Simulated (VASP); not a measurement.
## Single-point calculation, with input and output: CaO

The run: single-point calculation of CaO (I4/mmm, 2 atoms in the cell). Method and program: DFT, plane waves, PAW, settings varied from a PBE run (VASP 6.6.1).

The structure was built on a prototype by a generator. The geometry comes from this level: r2SCAN (a point of a series of strains).

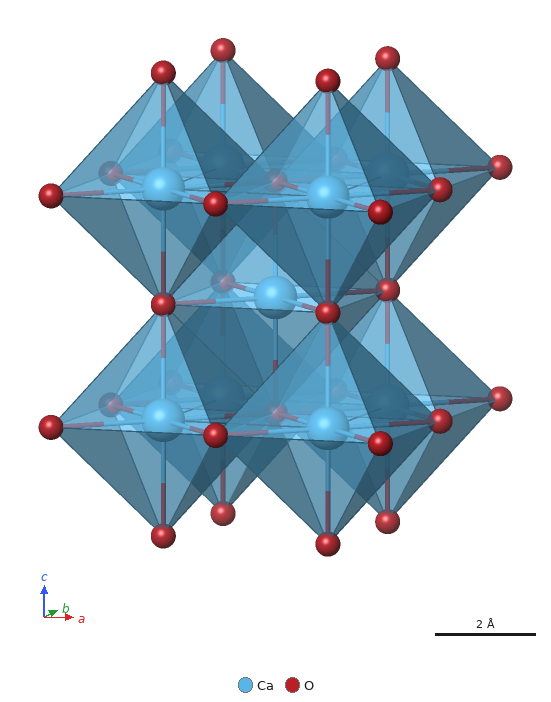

Fig. 1: The structure as given in the input (polyhedral view of the cell 2 times as large as that of the calculation, set on its symmetry axes, seen slightly off an axis; polyhedra are completed across the faces of the cell).

### INCAR
```
ENCUT = 520.000000
SIGMA = 0.020000
EDIFF = 1.00e-07
GGA = PE
PREC = Accurate
IBRION = -1
ISIF = 2
ISMEAR = -1
NBANDS = 15
NELM = 120
NSW = 0
LASPH = .TRUE.
LCHARG = .FALSE.
LWAVE = .FALSE.
LREAL = .FALSE.
ISYM = 1
ISPIN = 2
MAGMOM = -1 1
```

### KPOINTS
```
KPOINTS created by Atomic Simulation Environment
0
Gamma
10 10 10
0 0 0
```

### POSCAR
```
Ca O
 1.0000000000000000
     0.0000000000000000    2.4934521147000002    2.3522183391000002
     2.4934521147000002    0.0000000000000000    2.3522183391000002
     2.4934521147000002    2.4934521147000002    0.0000000000000000
 Ca  O
   1   1
Cartesian
  0.0000000000000000  0.0000000000000000  0.0000000000000000
  2.4934521147000002  2.4934521147000002  2.3522183391000002
```

Command:
```bash
mpirun -np 1 vasp_std
```

### OSZICAR
```
N       E                     dE             d eps       ncg     rms          rms(c)
DAV:   1     0.124339501806E+03    0.12434E+03   -0.82984E+03  6120   0.108E+03
DAV:   2    -0.852171580364E+01   -0.13286E+03   -0.12410E+03  7590   0.287E+02
DAV:   3    -0.138550966692E+02   -0.53334E+01   -0.52978E+01  7382   0.596E+01
DAV:   4    -0.139959461250E+02   -0.14085E+00   -0.14077E+00  8728   0.860E+00
DAV:   5    -0.139971754896E+02   -0.12294E-02   -0.12294E-02  7212   0.739E-01    0.109E+01
DAV:   6    -0.128256254319E+02    0.11716E+01   -0.53903E+00  6778   0.211E+01    0.398E+00
DAV:   7    -0.127732142696E+02    0.52411E-01   -0.43766E-01  6688   0.637E+00    0.183E+00
DAV:   8    -0.127632691500E+02    0.99451E-02   -0.82623E-02  7815   0.307E+00    0.573E-01
DAV:   9    -0.127694887259E+02   -0.62196E-02   -0.10093E-02  6463   0.866E-01    0.176E-01
DAV:  10    -0.127699844528E+02   -0.49573E-03   -0.42959E-04  7925   0.181E-01    0.814E-02
DAV:  11    -0.127703384747E+02   -0.35402E-03   -0.29836E-04  7177   0.138E-01    0.428E-02
DAV:  12    -0.127704179690E+02   -0.79494E-04   -0.53595E-05  7569   0.607E-02    0.686E-03
DAV:  13    -0.127704184824E+02   -0.51338E-06   -0.19654E-06  7234   0.139E-02    0.268E-03
DAV:  14    -0.127704184359E+02    0.46485E-07   -0.61339E-07  7246   0.716E-03
   1 F= -.12770418E+02 E0= -.12770418E+02  d E =-.230367E-11  mag=    -0.0000
```

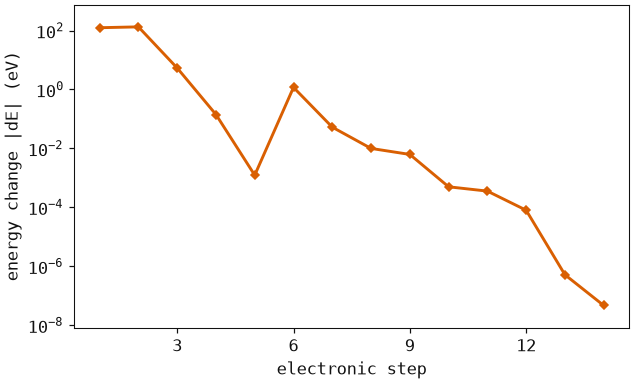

Fig. 2: Convergence of the self-consistent field: energy change |dE| against the electronic step. It takes 14 electronic steps. The density is held fixed in the first few steps, and dE rises again when its update begins.

### Parts of OUTCAR
```
k-points           NKPTS =    102   k-points in BZ     NKDIM =    102   number of bands    NBANDS=     15

   NELECT =      16.0000    total number of electrons

   dimension x,y,z NGX =    28 NGY =   28 NGZ =   28
   dimension x,y,z NGXF=    56 NGYF=   56 NGZF=   56

  energy-cutoff  :      520.00
  volume of cell :       29.25
      direct lattice vectors                 reciprocal lattice vectors
     0.000000000  2.493452115  2.352218339    -0.200525206  0.200525206  0.212565301
     2.493452115  0.000000000  2.352218339     0.200525206 -0.200525206  0.212565301
     2.493452115  2.493452115  0.000000000     0.200525206  0.200525206 -0.212565301

 k-points in reciprocal lattice and weights: KPOINTS created by Atomic Simulation Env
   0.00000000  0.00000000  0.00000000       0.001
   0.10000000 -0.00000000  0.00000000       0.008
   0.20000000 -0.00000000  0.00000000       0.008
   0.30000000  0.00000000  0.00000000       0.008
   0.40000000  0.00000000  0.00000000       0.008
   0.50000000  0.00000000  0.00000000       0.004
   0.10000000  0.10000000  0.00000000       0.002
   0.20000000  0.10000000  0.00000000       0.008
   0.30000000  0.10000000  0.00000000       0.008
   0.40000000  0.10000000  0.00000000       0.008
   0.50000000  0.10000000  0.00000000       0.008
  -0.40000000  0.10000000  0.00000000       0.008
  -0.30000000  0.10000000  0.00000000       0.008
  -0.20000000  0.10000000  0.00000000       0.008
  -0.10000000  0.10000000  0.00000000       0.004
   0.20000000  0.20000000  0.00000000       0.002
   0.30000000  0.20000000  0.00000000       0.008
   0.40000000  0.20000000  0.00000000       0.008
   0.50000000  0.20000000  0.00000000       0.008
  -0.40000000  0.20000000  0.00000000       0.008
  -0.30000000  0.20000000  0.00000000       0.008
  -0.20000000  0.20000000  0.00000000       0.004
   0.30000000  0.30000000  0.00000000       0.002
   0.40000000  0.30000000  0.00000000       0.008
   0.50000000  0.30000000  0.00000000       0.008
  -0.40000000  0.30000000  0.00000000       0.008
  -0.30000000  0.30000000  0.00000000       0.004
   0.40000000  0.40000000  0.00000000       0.002
   0.50000000  0.40000000  0.00000000       0.008
  -0.40000000  0.40000000  0.00000000       0.004
   0.50000000  0.50000000  0.00000000       0.001
   0.10000000  0.00000000  0.10000000       0.004
   0.20000000  0.00000000  0.10000000       0.016
   0.30000000 -0.00000000  0.10000000       0.016
   0.40000000  0.00000000  0.10000000       0.016
   0.50000000  0.00000000  0.10000000       0.016
  -0.40000000 -0.00000000  0.10000000       0.016
  -0.30000000 -0.00000000  0.10000000       0.016
  -0.20000000 -0.00000000  0.10000000       0.016
  -0.10000000 -0.00000000  0.10000000       0.008
   0.30000000  0.20000000  0.10000000       0.008
   0.40000000  0.20000000  0.10000000       0.016
   0.50000000  0.20000000  0.10000000       0.016
  -0.40000000  0.20000000  0.10000000       0.016
  -0.30000000  0.20000000  0.10000000       0.016
  -0.20000000  0.20000000  0.10000000       0.016
  -0.10000000  0.20000000  0.10000000       0.008
   0.40000000  0.30000000  0.10000000       0.008
   0.50000000  0.30000000  0.10000000       0.016
  -0.40000000  0.30000000  0.10000000       0.016
  -0.30000000  0.30000000  0.10000000       0.016
  -0.20000000  0.30000000  0.10000000       0.008
   0.50000000  0.40000000  0.10000000       0.008
  -0.40000000  0.40000000  0.10000000       0.016
  -0.30000000  0.40000000  0.10000000       0.008
  -0.40000000  0.50000000  0.10000000       0.004
   0.20000000  0.00000000  0.20000000       0.004
   0.30000000 -0.00000000  0.20000000       0.016
   0.40000000  0.00000000  0.20000000       0.016
   0.50000000  0.00000000  0.20000000       0.016
  -0.40000000 -0.00000000  0.20000000       0.016
  -0.30000000  0.00000000  0.20000000       0.016
  -0.20000000 -0.00000000  0.20000000       0.008
   0.30000000  0.10000000  0.20000000       0.008
   0.40000000  0.10000000  0.20000000       0.016
   0.50000000  0.10000000  0.20000000       0.016
  -0.40000000  0.10000000  0.20000000       0.008
   0.50000000  0.30000000  0.20000000       0.008
  -0.40000000  0.30000000  0.20000000       0.016
  -0.30000000  0.30000000  0.20000000       0.016
  -0.20000000  0.30000000  0.20000000       0.016
  -0.10000000  0.30000000  0.20000000       0.008
  -0.40000000  0.40000000  0.20000000       0.008
  -0.30000000  0.40000000  0.20000000       0.016
  -0.20000000  0.40000000  0.20000000       0.008
  -0.30000000  0.50000000  0.20000000       0.004
   0.30000000  0.00000000  0.30000000       0.004
   0.40000000  0.00000000  0.30000000       0.016
   0.50000000  0.00000000  0.30000000       0.016
  -0.40000000  0.00000000  0.30000000       0.016
  -0.30000000  0.00000000  0.30000000       0.008
   0.40000000  0.10000000  0.30000000       0.008
   0.50000000  0.10000000  0.30000000       0.016
  -0.40000000  0.10000000  0.30000000       0.016
  -0.30000000  0.10000000  0.30000000       0.016
  -0.20000000  0.10000000  0.30000000       0.008
  -0.30000000  0.40000000  0.30000000       0.008
  -0.20000000  0.40000000  0.30000000       0.016
  -0.10000000  0.40000000  0.30000000       0.008
  -0.20000000  0.50000000  0.30000000       0.004
   0.40000000  0.00000000  0.40000000       0.004
   0.50000000  0.00000000  0.40000000       0.016
  -0.40000000 -0.00000000  0.40000000       0.008
   0.50000000  0.10000000  0.40000000       0.008
  -0.40000000  0.10000000  0.40000000       0.016
  -0.30000000  0.10000000  0.40000000       0.008
  -0.40000000  0.20000000  0.40000000       0.008
  -0.30000000  0.20000000  0.40000000       0.008
  -0.10000000  0.50000000  0.40000000       0.004
   0.50000000  0.00000000  0.50000000       0.002
  -0.40000000  0.10000000  0.50000000       0.004
  -0.30000000  0.20000000  0.50000000       0.004

 E-fermi :   2.5444

 k-point     1 :       0.0000    0.0000    0.0000
  band No.  band energies     occupation
      1     -35.7739      1.00000
      2     -16.5889      1.00000
      3     -16.5889      1.00000
      4     -16.5465      1.00000
      5     -13.3794      1.00000
      6       2.0201      1.00000
      7       2.0201      1.00000
      8       2.1472      1.00000
      9       6.2734      0.00000
     10       8.0577      0.00000
     11       8.0577      0.00000
     12       8.4150      0.00000
     13       9.3248      0.00000
     14       9.9489      0.00000
     15      16.8388      0.00000

 k-point     2 :       0.1000   -0.0000    0.0000
  band No.  band energies     occupation
      1     -35.7661      1.00000
      2     -16.6845      1.00000
      3     -16.5959      1.00000
      4     -16.5639      1.00000
      5     -13.2594      1.00000
      6       1.7009      1.00000
      7       1.8965      1.00000
      8       1.9812      1.00000
      9       6.7186      0.00000
     10       8.0902      0.00000
     11       8.2323      0.00000
     12       8.4948      0.00000
     13       9.5366      0.00000
     14      10.1847      0.00000
     15      17.1926      0.00000

 k-point     3 :       0.2000   -0.0000    0.0000
  band No.  band energies     occupation
      1     -35.7457      1.00000
      2     -16.9412      1.00000
      3     -16.6141      1.00000
      4     -16.5726      1.00000
      5     -12.9739      1.00000
      6       0.9695      1.00000
      7       1.5991      1.00000
      8       1.6495      1.00000
      9       7.7168      0.00000
     10       8.1649      0.00000
     11       8.7118      0.00000
     12       8.8531      0.00000
     13      10.0903      0.00000
     14      10.7906      0.00000
     15      17.6225      0.00000

 k-point     4 :       0.3000    0.0000    0.0000
  band No.  band energies     occupation
      1     -35.7204      1.00000
      2     -17.2190      1.00000
      3     -16.6365      1.00000
      4     -16.5808      1.00000
      5     -12.6614      1.00000
      6       0.2381      1.00000
      7       1.2723      1.00000
      8       1.2914      1.00000
      9       8.3204      0.00000
     10       8.9021      0.00000
     11       9.3637      0.00000
     12       9.4131      0.00000
     13      10.8070      0.00000
     14      11.5311      0.00000
     15      16.9752      0.00000

 k-point     5 :       0.4000    0.0000    0.0000
  band No.  band energies     occupation
      1     -35.6998      1.00000
      2     -17.4205      1.00000
      3     -16.6545      1.00000
      4     -16.5870      1.00000
      5     -12.4300      1.00000
      6      -0.2755      1.00000
      7       1.0293      1.00000
      8       1.0331      1.00000
      9       8.6719      0.00000
     10       9.7781      0.00000
     11       9.9471      0.00000
     12       9.9528      0.00000
     13      11.4850      0.00000
     14      12.1171      0.00000
     15      16.0020      0.00000

 [... the levels of 96 k-points are left out ...]

 k-point   102 :      -0.3000    0.2000    0.5000
  band No.  band energies     occupation
      1     -35.6721      1.00000
      2     -16.9683      1.00000
      3     -16.9600      1.00000
      4     -16.8578      1.00000
      5     -12.7294      1.00000
      6       0.7939      1.00000
      7       0.8250      1.00000
      8       1.0620      1.00000
      9       7.7174      0.00000
     10       9.2699      0.00000
     11       9.8566      0.00000
     12      11.0624      0.00000
     13      11.7414      0.00000
     14      14.6666      0.00000
     15      15.2249      0.00000

  Total       -0.9183053     -0.9183053      0.5356409      0.0000000      0.0000000      0.0000000
  in kB      -50.3023133    -50.3023133     29.3409807      0.0000000      0.0000000      0.0000000
  external PRESSURE =     -23.7545486 kB  Pullay stress =       0.0000000 kB

 POSITION                                       TOTAL-FORCE (eV/Angst)
 -----------------------------------------------------------------------------------
      0.00000      0.00000      0.00000         0.000000     -0.000000      0.000000
      2.49345      2.49345      2.35222        -0.000000      0.000000      0.000000
 -----------------------------------------------------------------------------------
    total drift:                                0.000000      0.000000      0.000000

  FREE ENERGIE OF THE ION-ELECTRON SYSTEM (eV)
  ---------------------------------------------------
  free  energy   TOTEN  =       -12.7704184359 eV

  energy  without entropy=      -12.7704184359  energy(sigma->0) =      -12.77041844
```

### Key numbers

| quantity | value |
| --- | --- |
| outcome | converged |
| space group (tolerance 0.01 Å) | I4/mmm (139) |
| electrons treated | 16 |
| free energy | −12.7704 eV |
| Fermi energy | 2.544 eV |
| pressure | −2.38 GPa |
| largest force (length of the vector) | under 0.001 eV/Å |
| hardware | 1 CPU thread, shared host |
| wall time | 99 s |
| peak memory | 0.22 GiB |

### Notes

Settings chosen away from the usual ones: ISYM = 1; ISPIN = 2; MAGMOM = -1 1.

Hardware used: one MPI rank of Intel Xeon Platinum 8488C. The machine was shared with other jobs.
